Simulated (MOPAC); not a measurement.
**IBr (SMILES BrI) at PM6-DH2**

Aim: the vertical ionisation energy of IBr at PM6-DH2, from 2 runs. 

The calculation is run with MOPAC 23.2.5.

10 further runs of the same task are left out: 10 set aside as unsound or not needed.

### 1 The structure to begin with

The species is IBr (2 atoms), meant as a singlet with charge 0. As SMILES, `BrI`. The shape was relaxed beforehand at PM6-DH2.

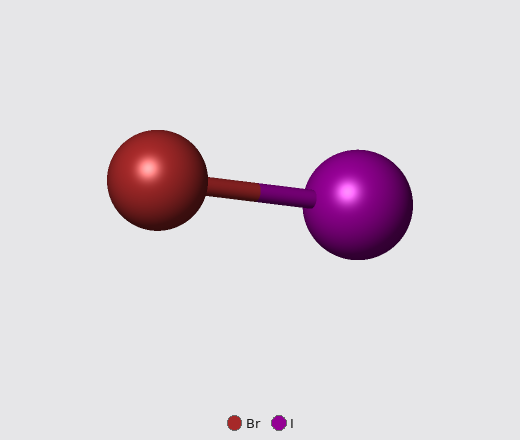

The structure, seen from a chosen angle (bromine red, iodine purple).

### 2 The harmonic vibrations at PM6-DH2

Input file input.mop:

```
PM6-DH2 FORCE THERMO(200,600,200) AUX(PRECISION=6) T=10M THREADS=1
job BrI
BrI
Br 0.005563 1 0.003173 1 -0.016798 1
I 0.001081 1 0.011437 1 2.470243 1
```

Started as:

```bash
$ mopac input.mop
```

input.out:

```text
MOPAC v23.2.5
PM6-DH2 CALCULATION RESULTS
[...]
           Empirical Formula: Br I  =     2 atoms
      MOLECULAR POINT GROUP   :   C*v
[...]
 DIPOLE           X         Y         Z       TOTAL
 POINT-CHG.     0.658     0.000     0.000     0.658
 HYBRID         0.063    -0.000     0.000     0.063
 SUM            0.721    -0.000     0.000     0.721
          GRADIENT NORM =   0.01764
[...]
          ZERO POINT ENERGY       0.334 KCAL/MOL
[...]
 FREQUENCY           233.59         Br1 -- I 2        +100.0% (100.0%)    100.0%
[...]
   TEMP. (K)   PARTITION FUNCTION   H.O.F.    ENTHALPY  HEAT CAPACITY ENTROPY
                                   KCAL/MOL   CAL/MOLE    CAL/K/MOL  CAL/K/MOL
 298.00  VIB.     0.1479D+01                   319.7266     1.7893     1.8503
         ROT.     0.3726D+04                   592.1869     1.9872    18.3283
         INT.     0.5510D+04                   911.9135     3.7765    20.1786
         TRA.     0.2875D+28                  1480.4672     4.9680    41.8817
         TOT.                        9.624    2392.3807     8.7445    62.0603
 200.00  VIB.     0.1229D+01                   152.9043     1.5789     1.1742
         ROT.     0.2501D+04                   397.4409     1.9872    17.5359
[...]
           FORCE CONSTANT IN CARTESIAN COORDINATES (Millidynes/A)
    ATOM   CHEMICAL       X               Y               Z
   NUMBER   SYMBOL  FORCE CONSTANT  FORCE CONSTANT  FORCE CONSTANT
      1      Br        1.576338        0.003159        0.003159
      2       I        1.576338        0.003158        0.003158
[...]
 * JOB ENDED NORMALLY *
[...]
```

Wall time 0.08 s (1 thread of Arm Neoverse N1, shared host).

### 3 The doublet cation: a single-point energy at PM6-DH2

Input file input.mop:

```
1SCF DISP DOUBLET CHARGE=1 PM6-DH2 AUX(PRECISION=6) T=10M THREADS=1
BrI energy

Br 0.005563 1 0.003173 1 -0.016798 1
I 0.001081 1 0.011437 1 2.470243 1
```

Started as:

```bash
$ mopac input.mop
```

input.out:

```text
MOPAC v23.2.5
PM6-DH2 CALCULATION RESULTS

 *  PM6-DH2    - CORRECT DISPERSION AND HYDROGEN BOND TERMS USING PM6-DH2
 *  DOUBLET    - SPIN STATE DEFINED AS A DOUBLET
 *
 *
 *
 *                 CHARGE ON SYSTEM = +1
 *
 *
 *
 *  1SCF       - DO 1 SCF AND THEN STOP
 *  THREADS=1  - MULTI-THREADING NOT USED
 *  AUX        - OUTPUT AUXILIARY INFORMATION
 *  DISP       - PRINT DISPERSION AND HYDROGEN BOND ENERGIES
1SCF DISP DOUBLET CHARGE=1 PM6-DH2 AUX(PRECISION=6) T=10M THREADS=1
 BrI energy

   ATOM   CHEMICAL          X               Y               Z
  NUMBER   SYMBOL      (ANGSTROMS)     (ANGSTROMS)     (ANGSTROMS)

     1      Br          0.00556300  *   0.00317300  *  -0.01679800  *
     2       I          0.00108100  *   0.01143700  *   2.47024300  *

          CARTESIAN COORDINATES

    NO.       ATOM           X           Y           Z

     1        Br          0.0056      0.0032     -0.0168
     2         I          0.0011      0.0114      2.4702

           Empirical Formula: Br I  =     2 atoms

      MOLECULAR POINT GROUP   :   C*v

 DOUBLET STATE CALCULATION

          UHF CALCULATION, NO. OF ALPHA ELECTRONS =    7
                           NO. OF BETA  ELECTRONS =    6

 -------------------------------------------------------------------------------
 1SCF DISP DOUBLET CHARGE=1 PM6-DH2 AUX(PRECISION=6) T=10M THREADS=1
 BrI energy

     1SCF WAS SPECIFIED, SO BFGS WAS NOT USED
     SCF FIELD WAS ACHIEVED

                              PM6-DH2 CALCULATION

          FINAL HEAT OF FORMATION =        240.08517 KCAL/MOL =    1004.51634 KJ/MOL

          TOTAL ENERGY            =     -10767.99102 KCAL/MOL = ELECTRONIC ENERGY + CORE-CORE REPULSION
          ENERGY OF ATOMS         =      11008.08441 KCAL/MOL
                              SUM =        240.09339 KCAL/MOL
          DISPERSION ENERGY       =         -0.00822 KCAL/MOL
                              SUM =        240.08517 KCAL/MOL = FINAL HEAT OF FORMATION

          TOTAL ENERGY            =       -466.94429 EV
          ELECTRONIC ENERGY       =       -694.34625 EV
          CORE-CORE REPULSION     =        227.40196 EV
          COSMO AREA              =         97.21 SQUARE ANGSTROMS
          COSMO VOLUME            =         83.49 CUBIC ANGSTROMS

          IONIZATION POTENTIAL    =         15.891214 EV
          ALPHA SOMO LUMO (EV)    =        -16.322 -9.536
          BETA  SOMO LUMO (EV)    =        -15.891 -9.708
          NO. OF ALPHA ELECTRONS  =          7
          NO. OF BETA  ELECTRONS  =          6
          MOLECULAR WEIGHT        =        206.8085         POINT GROUP:  C*v

          MOLECULAR DIMENSIONS (Angstroms)

            Atom       Atom       Distance
            I     2   Br     1     2.48706
            I     2   Br     1     0.00000
           Br     1    I     2     0.00000

          SCF CALCULATIONS        =          1

          WALL-CLOCK TIME         =      0.016 SECONDS
          COMPUTATION TIME        =      0.016 SECONDS

   ATOM   CHEMICAL          X               Y               Z
  NUMBER   SYMBOL      (ANGSTROMS)     (ANGSTROMS)     (ANGSTROMS)

     1      Br          0.00556300  *   0.00317300  *  -0.01679800  *
     2       I          0.00108100  *   0.01143700  *   2.47024300  *

                             CARTESIAN COORDINATES

   1   Br        0.005563000     0.003173000    -0.016798000
   2    I        0.001081000     0.011437000     2.470243000

           Empirical Formula: Br I  =     2 atoms

      MOLECULAR POINT GROUP   :   C*v

          ALPHA EIGENVALUES
 -30.91124 -28.90614 -20.14140 -20.11991 -18.87323 -16.98125 -16.32152  -9.53636
  91.25559  92.08481  92.40207  92.96790  93.51105 104.29298 104.59236 104.70394
 104.93447 105.31250

           BETA EIGENVALUES
 -30.88714 -24.35351 -19.32237 -18.41440 -17.30413 -15.89121  -9.70816  -9.13856
  92.84299  92.87483  93.65465  94.48094  94.50507 103.87438 104.88129 105.06648
 105.07204 105.09556

              NET ATOMIC CHARGES AND DIPOLE CONTRIBUTIONS

  ATOM NO.   TYPE          CHARGE      No. of ELECS.   s-Pop       p-Pop       d-Pop
    1         Br           0.294788        6.7052     1.98642     4.71299     0.00580
    2          I           0.705212        6.2948     1.97607     4.31333     0.00539
 DIPOLE           X         Y         Z       TOTAL
 POINT-CHG.    -0.002     0.004     1.094     1.094
 HYBRID        -0.000     0.000     0.103     0.103
 SUM           -0.002     0.004     1.197     1.197

          ATOMIC ORBITAL ELECTRON POPULATIONS

     Atom    s        px        py        pz      x^2-y^2     xz        z^2       yz        xy
    1 Br   1.98642   1.99903   1.83541   0.87855   0.00001   0.00119   0.00368   0.00093   0.00000
    2  I   1.97607   1.99879   1.16252   1.15202   0.00027   0.00099   0.00299   0.00114   0.00000

                    (SZ)    =    0.500000
                    (S**2)  =    0.789448

          ATOMIC ORBITAL SPIN POPULATIONS

    Atom   Total    s     px     py     pz   x^2-y^2  xz     z^2    yz     xy
         Atomic
    1 Br -0.0255  0.005 -0.000  0.164 -0.194 -0.000 -0.000 -0.000  0.000  0.000
    2  I  1.0255  0.006 -0.000  0.836  0.183 -0.000  0.000 -0.000 -0.000 -0.000

 *                    *
 * JOB ENDED NORMALLY *
 *                    *

 TOTAL JOB TIME:             0.03 SECONDS

 == MOPAC DONE ==
```

Wall time 0.04 s (1 thread of Arm Neoverse N1, shared host).

### 4 Summary of results

Level: PM6-DH2.

```
                                          quantity           value
                 run 2, PM6-DH2: heat of formation    9.6 kcal/mol
               run 2, PM6-DH2: harmonic wavenumber        234 cm⁻¹
                 run 2, PM6-DH2: zero-point energy      1.4 kJ/mol
                      doublet cation: total energy    -17.15989 Eh
        doublet cation: HOMO energy (over α and β)       -15.89 eV
        doublet cation: LUMO energy (over α and β)        -9.71 eV
                 doublet cation: dispersion energy    -0.03 kJ/mol
                 doublet cation: heat of formation  240.1 kcal/mol
                              doublet cation: ⟨S²⟩           0.789
vertical ionisation energy (to the doublet cation)        9.994 eV
```

In words: Removing an electron at fixed nuclei costs 9.99 eV (230 kcal/mol). The one mode (run 2, PM6-DH2) is real, so the shape is a minimum at this level.
